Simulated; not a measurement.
**In3Ga2B3N8: random occupations of a lattice**

Aim: for In3Ga2B3N8, place the elements on a lattice in several ways and compare the relaxed cells.

Program: an electronic-structure code. Level of theory: DFT PBE, scalar-relativistic, plane waves, PAW. These are calculated values, not measurements.

## 1. The structure to begin with

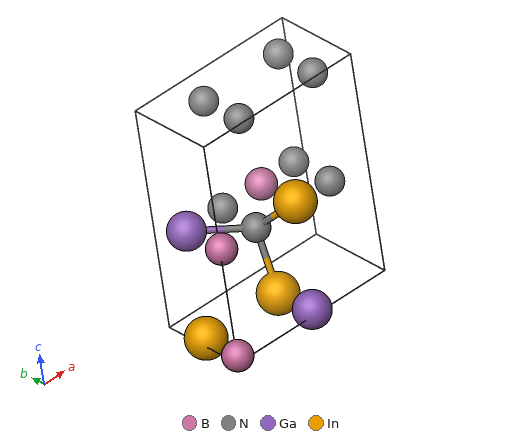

Start, viewed slightly off an axis; boron pink, nitrogen grey, gallium purple, indium amber. Each atom of the cell is drawn once.

The sites of an ideal zinc blende lattice, at a guessed lattice constant, take 2 Ga, 3 B, 3 In; 8 N (sublattices apart by semicolons), with a shake of 0.02 Å. Warren-Cowley parameters of the first shell (negative: unlike neighbours preferred): B-Ga -0.33, B-In -0.18, Ga-In -0.33. In a cell this small the draw can fall short of the order aimed at.

Coordinates:

```
B N Ga In
1.0
    -4.30126    4.30126    0.00000
    -4.30126    0.00000    4.30126
     0.00000    4.30126    4.30126
B N Ga In
3 8 2 3
Direct
  0.99602 0.00441 0.00608
  0.99942 0.00180 0.49753
  0.50111 0.49613 0.49958
  0.87115 0.87485 0.37866
  0.38425 0.87124 0.37494
  0.87836 0.36912 0.37068
  0.87984 0.87381 0.87302
  0.37589 0.36765 0.37344
  0.37398 0.87740 0.87251
  0.88226 0.37916 0.86832
  0.37853 0.37273 0.87534
  0.50114 0.00138 0.00251
  0.99461 0.50387 0.49786
  0.00665 0.49039 0.00053
  0.50093 0.50271 0.99279
  0.50185 0.99997 0.50036
```

## 2. Relaxation without symmetry, coarse mesh

A cheap relaxation: coarse mesh, no symmetry, loose thresholds.

The input, input.yaml:

```yaml
crystal:
  lattice:
    - [-4.3012595, 4.3012595, 0.0]
    - [-4.3012595, 0.0, 4.3012595]
    - [0.0, 4.3012595, 4.3012595]
  atoms:
    - { symbol: B, position: [0.9960243634, 0.0044088498, 0.0060773389] }
    - { symbol: B, position: [0.9994210753, 0.001801744, 0.4975261181] }
    - { symbol: B, position: [0.5011071197, 0.4961293904, 0.4995835396] }
    - { symbol: "N", position: [0.8711509056, 0.8748475781, 0.3786624987] }
    - { symbol: "N", position: [0.3842452691, 0.871241695, 0.3749417998] }
    - { symbol: "N", position: [0.8783568503, 0.3691213355, 0.3706793946] }
    - { symbol: "N", position: [0.8798357103, 0.8738130016, 0.8730221201] }
    - { symbol: "N", position: [0.3758879362, 0.3676518845, 0.3734389888] }
    - { symbol: "N", position: [0.3739769257, 0.8774048181, 0.8725068667] }
    - { symbol: "N", position: [0.8822611955, 0.3791597997, 0.8683151785] }
    - { symbol: "N", position: [0.3785315808, 0.3727280787, 0.875344251] }
    - { symbol: Ga, position: [0.5011360202, 0.001380534, 0.002508072] }
    - { symbol: Ga, position: [0.994605457, 0.5038742938, 0.4978601896] }
    - { symbol: In, position: [0.0066521926, 0.490391657, 0.0005262419] }
    - { symbol: In, position: [0.5009263392, 0.5027101256, 0.9927862147] }
    - { symbol: In, position: [0.5018491654, 0.9999705313, 0.5003615305] }
  symmetry: { detect: false }
basis:
  ecutwfc: 420
kpoints:
  mp_grid: { grid: [3, 3, 3], shift: [0.0, 0.0, 0.0] }
hamiltonian:
  xc: pbe
scf:
  occupations: { method: gaussian, width: 0.1 }
  lower_state_search: "off"
output:
  forces: true
  stress: true
  eigenvalues: true
relax:
  adjacent_minimum: "off"
  f_tol: 0.04
  max_steps: 50
  cell: { stress_tol: 0.3 }
```

Run with:

```sh
dft run input.yaml --threads 4 --pin off --max-ram 9216MiB --backend cpu --events-out ev --progress --plain --runs-dir out
```

Log, cut to the lines that bear on the results:

```text
Warning: RAYON_NUM_THREADS=4 ignored (pool sized by the plan → 4); use --threads N
[...]
Pseudopotentials: kind: paw
Pseudopotential: B, paw, valence charge 3, recommended cutoff 420 eV (normal), B.paw
Pseudopotential: N, paw, valence charge 5, recommended cutoff 420 eV (normal), N.paw
Pseudopotential: Ga, paw, valence charge 13, recommended cutoff 420 eV (normal), Ga.paw
Pseudopotential: In, paw, valence charge 13, recommended cutoff 420 eV (normal), In.paw
Functional definition: PBE
[...]
Crystal: 16 atoms, lattice volume = 159.154 Å³
Basis set: ecut = 420 eV, 3119 PW (Γ), exchange–correlation on 90×90×90 points (8 copies of the dense FFT grid, shifted against one another)
Bands: 73, of which v1, the nominal top of the filled ones, is band 57 counted from 1 (56 counted from 0)
Symmetry: 1 space group operations
k-points: 14 of 27 (time reversal used)
[...]
SCF iter   1: F=—  HF=-27886.006019 eV  |F-HF|=—  |Δ(HF+E_count)|=         —  Δρ=4.34e-3  dr2=4.17e-2  ethr=1.77e-3  ⟨swp⟩=6.2  Hψ=4542  notcnv=0  defer=12
[...]
relax step   1: F+E_penalty+E_count = -27885.99887877 eV  Δ(F+E_penalty+E_count) = +0.000e0 eV  max|allowed force component| = 9.413e0 eV/Å  Δτ_max = 0.0000 Å  P = +47.831 GPa  Ω = 159.154 Å³  (8 SCF iters, dr2 threshold 1.00e-7 eV, accepted)
[...]
relax step   4: F+E_penalty+E_count = -27899.81266050 eV  Δ(F+E_penalty+E_count) = -1.032e0 eV  max|allowed force component| = 8.396e-1 eV/Å  Δτ_max = 0.2000 Å  P = -0.408 GPa  Ω = 175.220 Å³  energy of the carried Pulay correction = -5.760e-2 eV  (7 SCF iters, dr2 threshold 1.60e-6 eV, accepted)
[...]
relax step   7: F+E_penalty+E_count = -27901.45055562 eV  Δ(F+E_penalty+E_count) = -5.601e-1 eV  max|allowed force component| = 4.474e-1 eV/Å  Δτ_max = 0.2000 Å  P = +0.631 GPa  Ω = 180.102 Å³  energy of the carried Pulay correction = -7.403e-2 eV  (7 SCF iters, dr2 threshold 1.60e-6 eV, accepted)
[...]
relax step  10: F+E_penalty+E_count = -27902.24402469 eV  Δ(F+E_penalty+E_count) = -1.610e-1 eV  max|allowed force component| = 5.160e-1 eV/Å  Δτ_max = 0.2000 Å  P = +0.813 GPa  Ω = 181.928 Å³  energy of the carried Pulay correction = -8.005e-2 eV  (7 SCF iters, dr2 threshold 1.60e-6 eV, accepted)
[...]
relax step  13: F+E_penalty+E_count = -27902.16302119 eV  Δ(F+E_penalty+E_count) = +7.860e-2 eV  max|allowed force component| = 9.443e-1 eV/Å  Δτ_max = 0.0983 Å  P = +1.327 GPa  Ω = 181.597 Å³  energy of the carried Pulay correction = -7.896e-2 eV  (9 SCF iters, rejected (line search))
relax step  14: F+E_penalty+E_count = -27902.29276329 eV  Δ(F+E_penalty+E_count) = -5.114e-2 eV  max|allowed force component| = 9.109e-2 eV/Å  Δτ_max = 0.0415 Å  P = +0.137 GPa  Ω = 182.135 Å³  energy of the carried Pulay correction = -8.073e-2 eV  (9 SCF iters, accepted)
```

## 3. More of the same log: elements placed on the zinc blende lattice with unlike neighbours

The log, continued:

```text
relax step  15: F+E_penalty+E_count = -27902.29603463 eV  Δ(F+E_penalty+E_count) = -3.271e-3 eV  max|allowed force component| = 6.609e-2 eV/Å  Δτ_max = 0.0189 Å  P = +0.031 GPa  Ω = 182.068 Å³  energy of the carried Pulay correction = -8.051e-2 eV  (6 SCF iters, dr2 threshold 5.19e-7 eV, accepted)
relax step  16: F+E_penalty+E_count = -27902.29651233 eV  Δ(F+E_penalty+E_count) = -4.777e-4 eV  max|allowed force component| = 2.832e-2 eV/Å  Δτ_max = 0.0117 Å  P = +0.020 GPa  Ω = 181.998 Å³  energy of the carried Pulay correction = -8.028e-2 eV  (6 SCF iters, dr2 threshold 2.73e-7 eV, accepted)
relax step  17: F+E_penalty+E_count = -27902.57766769 eV  Δ(F+E_penalty+E_count) = -2.812e-1 eV  max|allowed force component| = 3.491e-2 eV/Å  Δτ_max = 0.0000 Å  P = +1.706 GPa  Ω = 181.998 Å³  stress off target by 2.97e0 GPa  SCF on the basis re-selected at this cell (its energy is not comparable with the rows above)  (6 SCF iters)
relax step  18: F+E_penalty+E_count = -27902.60394228 eV  Δ(F+E_penalty+E_count) = -2.627e-2 eV  max|allowed force component| = 8.906e-2 eV/Å  Δτ_max = 0.0609 Å  P = -0.326 GPa  Ω = 183.762 Å³  energy of the carried Pulay correction = -6.036e-3 eV  (6 SCF iters, dr2 threshold 1.60e-6 eV, accepted)
relax step  19: F+E_penalty+E_count = -27902.60760943 eV  Δ(F+E_penalty+E_count) = -3.667e-3 eV  max|allowed force component| = 6.480e-2 eV/Å  Δτ_max = 0.0185 Å  P = -0.080 GPa  Ω = 183.495 Å³  energy of the carried Pulay correction = -5.134e-3 eV  (6 SCF iters, dr2 threshold 5.45e-7 eV, accepted)
relax step  20: F+E_penalty+E_count = -27902.60899604 eV  Δ(F+E_penalty+E_count) = -1.387e-3 eV  max|allowed force component| = 4.568e-2 eV/Å  Δτ_max = 0.0162 Å  P = +0.027 GPa  Ω = 183.266 Å³  energy of the carried Pulay correction = -4.433e-3 eV  (6 SCF iters, dr2 threshold 2.62e-7 eV, accepted)
relax step  21: F+E_penalty+E_count = -27902.60915272 eV  Δ(F+E_penalty+E_count) = -1.567e-4 eV  max|allowed force component| = 2.929e-2 eV/Å  Δτ_max = 0.0082 Å  P = -0.035 GPa  Ω = 183.358 Å³  energy of the carried Pulay correction = -4.714e-3 eV  (6 SCF iters, dr2 threshold 1.30e-7 eV, accepted)
iter 1 solved again at ethr=6.06e-8 eV; its pass at ethr=3.10e-3 eV (dr2=6.91e-5 eV) is discarded
SCF iter   1: F=—  HF=-27902.615492 eV  |F-HF|=—  |Δ(HF+E_count)|=         —  Δρ=2.62e-4  dr2=6.27e-6  ethr=6.06e-8  ⟨swp⟩=3.6  Hψ=6909  notcnv=0
SCF iter   2: F=—  HF=-27902.616167 eV  |F-HF|=—  |Δ(HF+E_count)|=   6.75e-4  Δρ=1.34e-4  dr2=1.59e-6  ethr=5.50e-9  ⟨swp⟩=2.9  Hψ=1801  notcnv=0
SCF iter   3: F=—  HF=-27902.616390 eV  |F-HF|=—  |Δ(HF+E_count)|=   2.23e-4  Δρ=9.86e-6  dr2=2.97e-8  ethr=1.39e-9  ⟨swp⟩=2.0  Hψ=1820  notcnv=0
iter 4 did not close the SCF: its close was put off for the readings that it lacked (scf_convergence_deferred on its scf_iter line)
SCF iter   4: F=-27902.616391 eV  HF=-27902.616391 eV  |F-HF|=2.62e-10  |Δ(HF+E_count)|=   6.04e-7  Δρ=2.22e-6  dr2=3.21e-9  ethr=2.61e-11  ⟨swp⟩=2.0  Hψ=1820  notcnv=0
iter 5 did not close the SCF: its close was put off for the readings that it lacked (scf_convergence_deferred on its scf_iter line)
SCF iter   5: F=-27902.616391 eV  HF=-27902.616391 eV  |F-HF|=3.06e-9  |Δ(HF+E_count)|=  5.24e-10  Δρ=7.71e-7  dr2=3.74e-10  ethr=2.81e-12  ⟨swp⟩=2.0  Hψ=1801  notcnv=0
SCF iter   6: F=-27902.616391 eV  HF=-27902.616391 eV  |F-HF|=3.64e-12  |Δ(HF+E_count)|=   3.18e-9  Δρ=8.63e-8  dr2=1.85e-11  ethr=1.00e-12  ⟨swp⟩=2.1  Hψ=3248  notcnv=0
SCF 22 converged in 6 iterations: F = -27902.616391 eV  dr2 = 1.85e-11
relax step  22: F+E_penalty+E_count = -27902.61639086 eV  Δ(F+E_penalty+E_count) = -7.238e-3 eV  max|allowed force component| = 2.956e-2 eV/Å  Δτ_max = 0.0000 Å  P = -0.018 GPa  Ω = 183.358 Å³  stress off target by 1.21e-1 GPa  SCF on the basis re-selected at this cell (its energy is not comparable with the rows above)  (6 SCF iters)
basis re-selected at this cell: Δ(F+E_penalty+E_count) = -7.238e-3 eV, ΔP = +0.017 GPa vs the last step (what re-selecting the basis moved, of the pressure what is left beyond the Pulay correction that the steps carried, after the strain that the cell walked since its last selection, with what the two solves' SCF thresholds leave and, on support functions, any second-order correction that the steps lacked; it is no measure of the basis error at this ecutwfc). This SCF's stress stands 1.21e-1 GPa from its target on what of the cell is left free (relax.cell.stress_tol is 3.00e-1 GPa) and its largest allowed force component is 2.96e-2 eV/Å (relax.f_tol is 4.00e-2 eV/Å): within both
SCF converged after 6 iterations
Free energy (F): -27902.616391 eV
Harris-Foulkes:  -27902.616391 eV  (|F-HF|=3.64e-12)
Internal energy: -27902.616391 eV  (E = F + TS)
E sigma→0 (E₀):  -27902.616391 eV
Fermi energy:    9.865231 eV
--- Per-component energies (eV) ---
  E_band       = -33.923457
  E_kinetic    = 2154.697343
  E_local      = -8775.898824  (includes V_loc(G=0)·N_el)
  E_nonlocal   = 2365.883626
  E_hartree    = 3638.362189
  E_xc         = -1354.494667
  E_vxc        = -1131.739178  (∫ρ·V_xc dr)
  E_paw        = -17715.571256  (= ΣΔE_a)
  E_vpaw       = -1923.591454  (= ΣTr[D̂ρ^β])
  E_aug_tail   = 0.000609  (compensation charges beyond the density's cutoff)
  E_ewald      = -8215.595412
  E_smearing   = -0.000000  (= −TS)
  E_closure    = 0.000000  (closes the sum)
  Σ components = -27902.616391   (vs F -27902.616391, Δ=0.00e0)
--- Forces (eV/Å), atoms counted from 1 ---
  atom   1  B     -0.00183960    -0.01505958     0.00748074
  atom   2  B      0.00641709     0.00349577     0.00270764
  atom   3  B     -0.01143818     0.00209354    -0.00611440
  atom   4  N      0.00963667     0.02956267    -0.01747750
  atom   5  N     -0.00996437    -0.00199993     0.00945056
  atom   6  N     -0.00417645    -0.00513461    -0.00747349
  atom   7  N     -0.00175523    -0.01142395    -0.00463627
  atom   8  N      0.00326283    -0.01015307     0.00322259
  atom   9  N      0.00334115     0.00008436     0.00364010
  atom  10  N      0.00373185     0.00356678     0.00624576
  atom  11  N      0.00077303     0.00980548    -0.00162743
  atom  12  Ga     0.00484776    -0.00031233    -0.00141035
  atom  13  Ga    -0.00755759    -0.00165094     0.00454997
  atom  14  In     0.00276768    -0.00584727     0.00088813
  atom  15  In     0.00104387     0.00528830     0.00074566
  atom  16  In     0.00091043    -0.00231532    -0.00019174
  max |Σ_I F_I| component: 9.34e-7 eV/Å
--- Stress (GPa, compression-positive) ---
       -0.109140      -0.031956       0.031346
       -0.031952       0.017095      -0.027600
        0.031352      -0.027597       0.038419
  P = ⅓ Tr σ = -0.0179 GPa (-0.179 kbar)
--- Band table (eV; the first three rows and the last of 14) ---
  k-point 0: bands = ["-7.3364", "-6.7876", "-6.3543", "-5.9700", "-5.6951", "-5.5547", "-5.5392", "-5.4764", "-4.8409", "-4.7611", "-4.6645", "-4.6213", "-4.6002", "-4.5597", "-4.5315", "-4.5156", "-4.4997", "-4.4678", "-4.4345", "-4.4242", "-4.3944", "-4.3637", "-4.3519", "-4.3257", "-4.2607", "-4.1939", "-3.9384", "-3.8045", "-3.5013", "-3.4628", "-3.4177", "-3.3379", "-3.0478", "1.4792", "1.7041", "1.9521", "2.7418", "2.8226", "3.1574", "4.0897", "4.7280", "4.7477", "5.3507", "5.7945", "6.3022", "6.6054", "6.9077", "7.1503", "7.3192", "7.5342", "7.6966", "8.1604", "8.2587", "8.4555", "8.5657", "8.9988", "9.1495", "10.4743", "12.0219", "12.7892", "12.9197", "13.0564", "13.4658", "13.7684", "14.2782", "14.8859", "15.5586", "16.0540", "16.4616", "16.5595", "17.4024", "17.8532", "18.1917"]
  k-point 1: bands = ["-7.0778", "-6.7714", "-6.3953", "-5.9366", "-5.7762", "-5.6708", "-5.5476", "-5.4468", "-4.7988", "-4.7539", "-4.6600", "-4.6363", "-4.5948", "-4.5784", "-4.5570", "-4.5418", "-4.5060", "-4.4879", "-4.4742", "-4.4514", "-4.4266", "-4.4076", "-4.3815", "-4.3475", "-4.2853", "-4.2583", "-4.2090", "-3.8058", "-3.6823", "-3.5888", "-3.2712", "-3.0409", "-2.9802", "1.6139", "2.2413", "2.6347", "2.7240", "3.2691", "3.6677", "4.0769", "4.4827", "4.5506", "4.9696", "5.4314", "5.9024", "6.2391", "6.5411", "6.8078", "7.1876", "7.4353", "7.6134", "7.9232", "8.0786", "8.2784", "8.5540", "8.6217", "8.9181", "11.6394", "12.2403", "12.7515", "13.3336", "13.6206", "14.0217", "14.2685", "14.8323", "15.1498", "15.4759", "15.8985", "16.3136", "16.5517", "17.2126", "17.5047", "17.9150"]
  k-point 2: bands = ["-7.0713", "-6.7220", "-6.2402", "-5.9742", "-5.8237", "-5.7365", "-5.6472", "-5.4671", "-4.8104", "-4.7190", "-4.6835", "-4.6447", "-4.5848", "-4.5593", "-4.5477", "-4.5271", "-4.5123", "-4.4978", "-4.4843", "-4.4626", "-4.4320", "-4.3958", "-4.3717", "-4.3420", "-4.2989", "-4.2425", "-4.1701", "-3.8478", "-3.7751", "-3.5319", "-3.3571", "-3.1101", "-2.8361", "1.9523", "2.1593", "2.5244", "3.0963", "3.2736", "3.5269", "3.9021", "4.4718", "4.7371", "4.9921", "5.5314", "5.7196", "5.9890", "6.1814", "6.9046", "7.1764", "7.3971", "7.5014", "7.8568", "8.0892", "8.2413", "8.6441", "8.8838", "9.0669", "11.7553", "12.1632", "12.6055", "13.4281", "13.9154", "14.1478", "14.3521", "14.9239", "14.9450", "15.2903", "15.9585", "16.3428", "16.8160", "17.1611", "17.4083", "17.8139"]
  k-point 13: bands = ["-6.9910", "-6.7737", "-6.3235", "-6.0198", "-5.8348", "-5.6976", "-5.5430", "-5.4336", "-4.9064", "-4.7275", "-4.6797", "-4.6282", "-4.5775", "-4.5610", "-4.5327", "-4.5149", "-4.5069", "-4.4896", "-4.4704", "-4.4430", "-4.4119", "-4.4071", "-4.3815", "-4.3580", "-4.3176", "-4.2519", "-4.2233", "-4.0179", "-3.6966", "-3.5649", "-3.1872", "-3.0821", "-2.8699", "1.7148", "2.2412", "2.3646", "3.0210", "3.4153", "3.8082", "4.2638", "4.6208", "4.7968", "5.0353", "5.5186", "5.8386", "5.9580", "6.4085", "6.6581", "6.9920", "7.0820", "7.3816", "7.6418", "7.8440", "8.1805", "8.4027", "8.7302", "9.2253", "12.0847", "12.7391", "13.1266", "13.4190", "13.9573", "14.0022", "14.3702", "14.5577", "14.8809", "15.3222", "15.6369", "16.0445", "16.4195", "16.9886", "17.3800", "17.9100"]
--- Relaxed structure (20 steps of the walk, 18 accepted, 2 SCFs on fresh bases) ---
  F+E_penalty+E_count = -27902.61639086 eV   max|allowed force component| = 2.956e-2 eV/Å   (the final SCF, on the basis selected at the relaxed cell)
  cell:  # Å, volume = 183.3581 Å³
    - [-4.1796518051780795, 4.925248304351946, -0.2653336187407648]
    - [-3.847704258589543, 0.06661392784777231, 4.643525988192169]
    - [0.0033808756660061723, 4.663295561277188, 4.713520791705948]
  atoms:
    - { symbol: B, position: [1.0241853874905549, 0.017109183043015588, 0.06115519599929137] }
    - { symbol: B, position: [0.9051977041361194, 0.018467157650461807, 0.5061973261853138] }
    - { symbol: B, position: [0.43653425980155247, 0.5528045219893731, 0.5005007928555902] }
    - { symbol: N, position: [0.915717421304292, 0.8877374048277862, 0.35894640915890486] }
    - { symbol: N, position: [0.4534312102391035, 0.83174320748285, 0.3349396479873603] }
    - { symbol: N, position: [0.9668963516672067, 0.2829327744957436, 0.3870999974425234] }
    - { symbol: N, position: [0.7871981839378717, 0.8577974253444977, 0.7969774971295254] }
    - { symbol: N, position: [0.38359278724892454, 0.41063879583464086, 0.4089087873518022] }
    - { symbol: N, position: [0.26408458314390093, 0.8894194332907874, 0.9361147519011056] }
    - { symbol: N, position: [0.9086257383809536, 0.27954645158414826, 0.9099639978784437] }
    - { symbol: N, position: [0.41921444874873137, 0.4223884020640881, 0.7838446667128935] }
    - { symbol: Ga, position: [0.4845646310750945, 0.028846443527297053, -0.02134768609819649] }
    - { symbol: Ga, position: [1.0228005761909893, 0.45937887737963706, 0.5218348843501561] }
    - { symbol: In, position: [0.02620835453671666, 0.5361866292579089, -0.01420285356558823] }
    - { symbol: In, position: [0.5458866837467088, 0.51683780722894, 0.9936207559508992] }
    - { symbol: In, position: [0.4818297846512811, 0.994800802098821, 0.5195861722599758] }
```

Wall time 2.4 min (4 threads of Intel Xeon at 2.70GHz, shared host); peak memory 0.77 GiB.

Relaxation path:

```csv
step,energy from step 1 (eV/cell),largest force component (eV/Å),pressure (GPa),volume (Å³)
1,0.0000,9.4131,47.83,159.15
2,-10.7948,3.1675,7.45,170.40
3,-12.7815,2.0580,-8.92,181.19
4,-13.8138,0.8396,-0.41,175.22
5,-14.3624,0.8415,4.19,174.10
6,-14.8916,1.5162,3.46,176.91
7,-15.4517,0.4474,0.63,180.10
8,-15.7775,0.7327,-0.45,181.48
9,-16.0841,0.5639,0.15,181.65
10,-16.2451,0.5160,0.81,181.93
11,-16.2427,0.5719,-1.16,183.53
12x,-16.2251,0.7222,-0.93,181.70
13x,-16.1641,0.9443,1.33,181.60
14,-16.2939,0.0911,0.14,182.14
15,-16.2972,0.0661,0.03,182.07
16,-16.2976,0.0283,0.02,182.00
17,-16.5788,0.0349,1.71,182.00
18,-16.6051,0.0891,-0.33,183.76
19,-16.6087,0.0648,-0.08,183.49
20,-16.6101,0.0457,0.03,183.27
21,-16.6103,0.0293,-0.03,183.36
22,-16.6175,0.0296,-0.02,183.36
```

Step 1 is the start. Steps 17, 22 repeat the geometry before on a plane-wave basis chosen anew for that cell, so the energy can jump there without any move; the table keeps such jumps. 2 steps were tried and not accepted (marked x).

| input's cell | before | after | change |
| --- | --- | --- | --- |
| a (Å) | 6.083 | 6.465 | +6.3 % |
| b (Å) | 6.083 | 6.031 | -0.9 % |
| c (Å) | 6.083 | 6.631 | +9.0 % |
| α (°) | 60.00 | 56.30 | -3.70° |
| β (°) | 60.00 | 59.58 | -0.42° |
| γ (°) | 60.00 | 67.09 | +7.09° |
| volume (Å³/atom) | 9.95 | 11.46 | +15.2 % |

The atom that moved most is N7, by 1.01 Å, apart from the change of the cell.

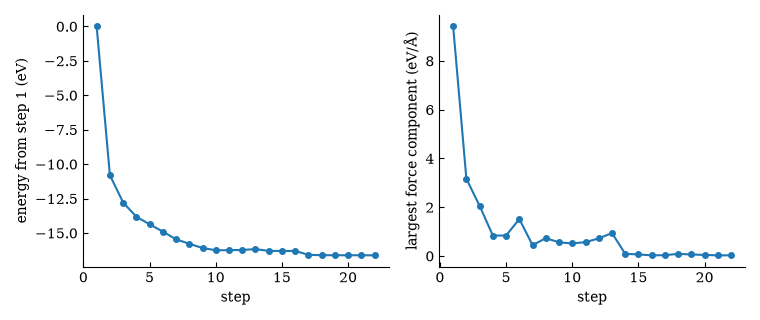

How energy and force went from step to step.

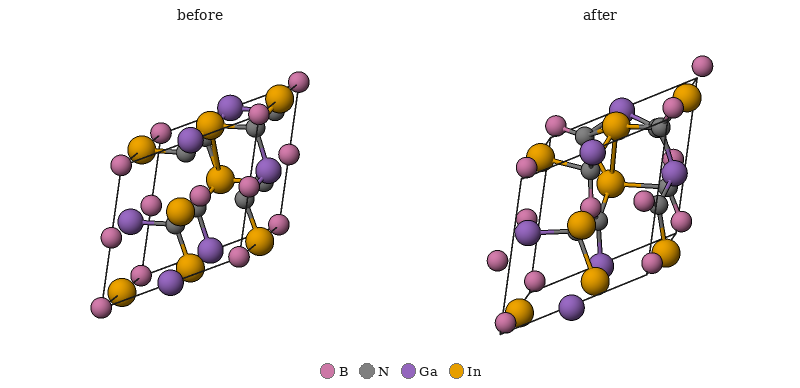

Before and after, at one scale, seen slightly off an axis. One cell is drawn; atoms on the faces stand again on the opposite ones.

[end of part 1 of 2]
